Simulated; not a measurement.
CH5NOSi (SMILES NC(=O)[SiH3])

```xyz
9

N     0.4840    1.3542   -0.6018
C     0.5852    0.0068   -0.5160
O     1.3964   -0.6354   -1.1550
Si   -0.6031   -0.9359    0.6658
H     1.1045    1.8538   -1.2204
H    -0.1917    1.8681   -0.0667
H    -1.3845   -1.8923   -0.1526
H     0.2288   -1.6577    1.6568
H    -1.5311   -0.0079    1.3728
```

Geometry: PBE0-D4/def2-TZVP.

Method: RKS PBE0-D4/def2-TZVPP.

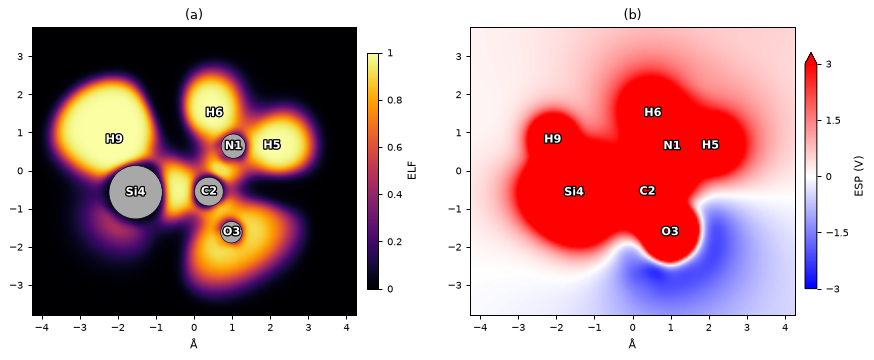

Figure 1. (a) electron localisation function; (b) electrostatic potential on the plane of atoms C2, N1 and H5. Grey discs cover the atomic cores in the ELF map.

What do the fields say about this system?

Answer.
- Atoms in the plane: N, C, O, Si and H.
- C–O (1.22 Å): the ELF peaks at about 0.85 between the atoms: a multiple bond.
- C–N (1.35 Å): the ELF peaks at about 0.90 between the atoms (a covalent bond).
- C–Si (1.92 Å): the ELF peaks at about 1 between the atoms, as expected for localised, covalent bonding.
- N–H (1.00 Å): the ELF climbs to about 1 towards the hydrogen, as it does in any bond to H (a covalent bond by its length).
- Si–H (1.49 Å): the ELF climbs to about 1 towards the hydrogen.
- The ELF also peaks beside O3, away from the bonds: lone-pair regions.
- In this plane, outside the dense part of the molecule, the potential is most negative (−2.5 V) near O3.

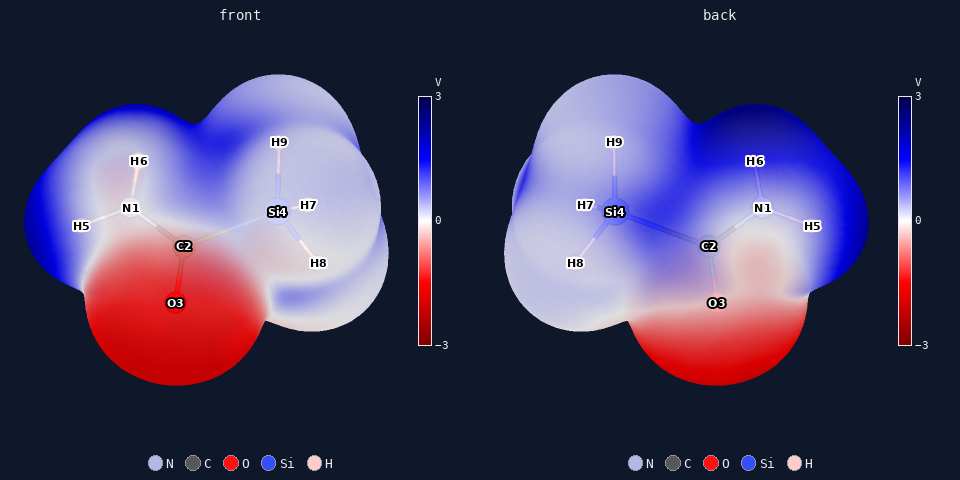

Figure 2. The molecular electrostatic potential painted on the density surface at 0.002 e/bohr³, seen from the front and from behind; red is negative and blue positive.

Where is the surface potential most negative and most positive?

Answer. The most negative region (about −1.9 V) lies over O3, the most positive (about +2.5 V) over H6. O3 is a likely acceptor of a hydrogen bond.

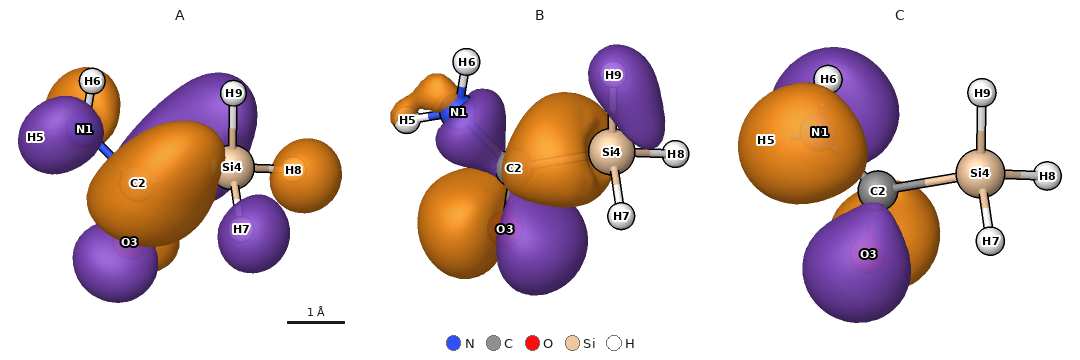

Figure 3. Three frontier orbitals at ±0.1 Å⁻³ᐟ² (orange and purple are the two phases), in no order.

Order the three orbitals by energy and name them.

Answer. C is the HOMO−1 (−8.14 eV). By Hirshfeld shares it lies mainly on N1 (about 45 %), O3 (about 35 %) and C2 (about 10 %); largely a combination of lone pairs on N1 and O3. B is the HOMO (−7.13 eV). It lies mainly on O3 (about 60 %), C2 (about 15 %), Si4 (about 15 %) and N1 (about 5 %). A is the LUMO (−0.32 eV). Its weight (Hirshfeld) is mainly on C2 (about 30 %), Si4 (about 25 %), O3 (about 20 %) and N1 (about 15 %).

What is the HOMO–LUMO gap?

Answer. 6.81 eV between the orbital energies.

Run time: the PBE0-D4/def2-TZVPP single point behind this (9 atoms in its input) needed 3.1 s of wall time on 2 threads of Arm Neoverse V1. Launch command: `dft run in.yaml --threads 2 --pin off --events-out ev --progress --plain --max-ram 4352MiB`. The host was shared with other jobs. The program was a development build.
